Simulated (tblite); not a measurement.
C₂F₂ (charge +1): frequency calculation

- system: C₂F₂, charge +1, multiplicity 2
- method: GFN2-xTB harmonic vibrations, gas phase (tblite 0.8.0)

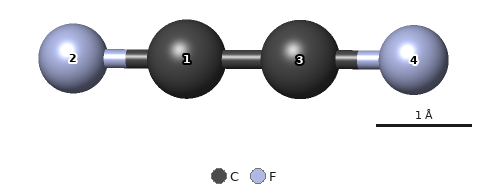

The structure (ball-and-stick view, seen at a tilt; atoms are numbered from 1 in the order of the input).

Input:
```
{"job": {"kind": "ir", "xc": "GFN2-xTB", "basis": "xTB"}, "charge": 1, "multiplicity": 2}
C     -0.589883     0.008424    -0.353314
F     -1.658809    -0.016848    -0.962731
C      0.481262     0.031067     0.257478
F      1.550603     0.054798     0.866152
```

The first line tells a small driver script what to run in tblite; the rest is the geometry in Å.

Launched with:
```bash
OMP_NUM_THREADS=1 python <driver script> task.json out
```

The program's output:
```
mode    cm-1     km/mol
  1     244.0      0.00
  2     244.4      0.00
  3     278.2     14.20
  4     278.4     14.20
  5     844.3      0.00
  6    1500.6    313.00
  7    2409.2      0.00
ZPE 34.687  H(298)-E 48.501  G(298)-E -28.759 kJ/mol  S 259.13 J/(mol K)
```

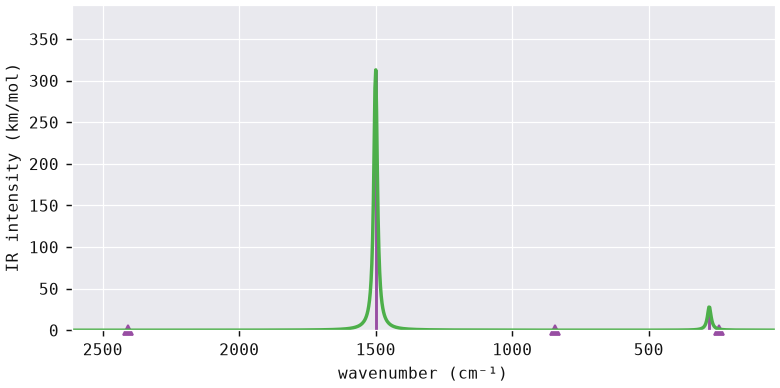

Harmonic infrared spectrum, unscaled: sticks (degenerate modes added up, dark ones marked on the axis) with a Lorentzian envelope of 16 cm⁻¹ full width, scaled to the tallest stick. 7 modes from 244 to 2409 cm⁻¹, none imaginary. The strongest line is at 1501 cm⁻¹ (313 km/mol). All modes, in cm⁻¹ (km/mol): 244 (0.0), 244 (0.0), 278 (14.2), 278 (14.2), 844 (0.0), 1501 (313), 2409 (0.0).

Summary:

| quantity | value |
| --- | --- |
| outcome | converged |
| total energy | −354.5051 eV |
| zero-point energy | 8.2900 kcal/mol |
| hardware | 1 CPU thread, shared host |
| peak memory | 0.38 GiB |

Time and hardware: the GFN2-xTB harmonic vibrations run behind this (4 atoms in its input) took 0.06 s of wall time on one thread of Arm Neoverse V2. The machine was shared with other jobs.
